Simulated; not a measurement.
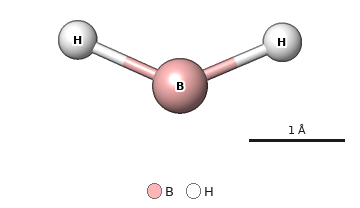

*The starting structure (ball-and-stick view, seen at a tilt).*

# BH2: geometry relaxation

BH2, multiplicity 2, SMILES [BH2], computed with HSE06/6-311++G(2d,2p), ROKS.

The geometry comes from this level: PBE0-D4/def2-TZVP.

## Input
```yaml
crystal:
  periodic: [false, false, false]
  atoms:
    - {symbol: B, position_ang: [0.265070, -0.167660, 0.129730]}
    - {symbol: H, position_ang: [0.292070, 1.014920, 0.270850]}
    - {symbol: H, position_ang: [-0.557150, -0.847260, -0.400590]}
basis:
  gaussian:
    orbitals: 6-311++G_2d_2p_.json
    fitting: {mean_field: def2-universal-jkfit}
magnetization:
  spin_polarized: false
  initial_magnetization: 1
hamiltonian:
  xc: hse06
relax:
  max_steps: 60
output: {orbitals: {seedname: orbitals}}
```

Command:
```bash
dft run input.yaml --threads 1 --pin off --max-ram 3480MiB --events-out events.jsonl --progress --plain --runs-dir runs
```

## Log
```
The last accepted step is kept in runs//last_step.txt (removed where the run ends without a failure and the disk answers)
Functional definition: HSE06
  name "HSE06"
  parameter a = 0.25
  parameter omega = 0.11/bohr
  exchange = pbe_x - a*pbe_x_sr(omega) + a*exact_x_sr(omega)
  correlation = pbe_c
111 factors; integrals over basis functions are off by at most 4.1e-1 eV
111 factors; integrals over basis functions are off by at most 5.4e-7 eV
mean field evaluation 1: about -703.9377 eV, gradient 1.2e1 eV
mean field evaluation 2: about -703.9380 eV, gradient 1.2e1 eV
mean field evaluation 4: about -704.5014 eV, gradient 9.7e-1 eV
mean field evaluation 8: about -704.5055 eV, gradient 1.7e-3 eV
mean field evaluation 16: about -703.8999 eV, gradient 2.7e0 eV
mean field -704.50548563 eV, -25.8900990659 hartree, gradient 1.6e-5 eV, S^2 0.750000; 1 other end points of the search recorded, 0 dependent functions left out
the calculation of the forces begins
reference -704.50553687 eV, -25.8901009491 hartree; 4, 3 occupied and 43, 44 virtual orbitals, 111 factors
relax step   1: F+E_penalty+E_count = -704.50548563 eV  Δ(F+E_penalty+E_count) = +0.000e0 eV  max|allowed force component| = 2.647e-2 eV/Å  Δτ_max = 0.0000 Å  (31 SCF iters, accepted)
these checks for a lower state are left out or cut short: starts, cluster_reference, orbital_swaps, neighbouring_geometries, increment
111 factors; integrals over basis functions are off by at most 4.1e-1 eV
111 factors; integrals over basis functions are off by at most 5.4e-7 eV
mean field -704.50557964 eV, -25.8901025208 hartree, gradient 5.4e-5 eV, S^2 0.750000; 0 other end points of the search recorded, 0 dependent functions left out
the calculation of the forces begins
reference -704.50563076 eV, -25.8901043993 hartree; 4, 3 occupied and 43, 44 virtual orbitals, 111 factors
relax step   2: F+E_penalty+E_count = -704.50557964 eV  Δ(F+E_penalty+E_count) = -9.401e-5 eV  max|allowed force component| = 4.498e-3 eV/Å  Δτ_max = 0.0025 Å  (19 SCF iters, accepted)
111 factors; integrals over basis functions are off by at most 4.1e-1 eV
111 factors; integrals over basis functions are off by at most 5.4e-7 eV
mean field evaluation 32: about -704.5056 eV, gradient 1.7e-3 eV
mean field -704.50557964 eV, -25.8901025208 hartree, gradient 5.4e-5 eV, S^2 0.750000; 2 other end points of the search recorded, 0 dependent functions left out
the calculation of the forces begins
reference -704.50563076 eV, -25.8901043993 hartree; 4, 3 occupied and 43, 44 virtual orbitals, 111 factors
Total energy: -704.50563076 eV, -25.8901043993 hartree
Atom 0 at     0.266739    -0.168716     0.130547 Å, force     0.002719    -0.001720     0.001331 eV/Å
Atom 1 at     0.290343     1.013491     0.269736 Å, force    -0.003019    -0.002779    -0.001977 eV/Å
Atom 2 at    -0.557092    -0.844775    -0.400293 Å, force     0.000300     0.004498     0.000646 eV/Å
Dipole moment:    -0.082301     0.052056    -0.040280 e Å
```

## Trajectory as extended XYZ (Å, eV, eV/Å), 2 frames, from step=1 to step=2
```
3
Properties=species:S:1:pos:R:3:forces:R:3 step=1 energy=-704.50549
B     0.2651   -0.1677    0.1297    0.0078  -0.0049   0.0038
H     0.2921    1.0149    0.2708   -0.0149  -0.0215  -0.0106
H    -0.5572   -0.8473   -0.4006    0.0070   0.0265   0.0067
3
Properties=species:S:1:pos:R:3:forces:R:3 step=2 energy=-704.50558
B     0.2667   -0.1687    0.1305    0.0027  -0.0017   0.0013
H     0.2903    1.0135    0.2697   -0.0030  -0.0028  -0.0020
H    -0.5571   -0.8448   -0.4003    0.0003   0.0045   0.0006
```

## Key numbers

- outcome: converged
- total energy: −25.890104 hartree
- basis functions: 47
- largest force: 0.005 eV/Å
- ⟨S²⟩: 0.750
- SCF solution under orbital rotations: stable
- HOMO (either spin): −3.65 eV
- LUMO (either spin): −2.42 eV
- dipole moment: 0.51 D
- hardware: 1 thread of Arm Neoverse V2, 24 GiB of memory available, shared host
- wall time: 1.9 s
- peak memory: 0.16 GiB
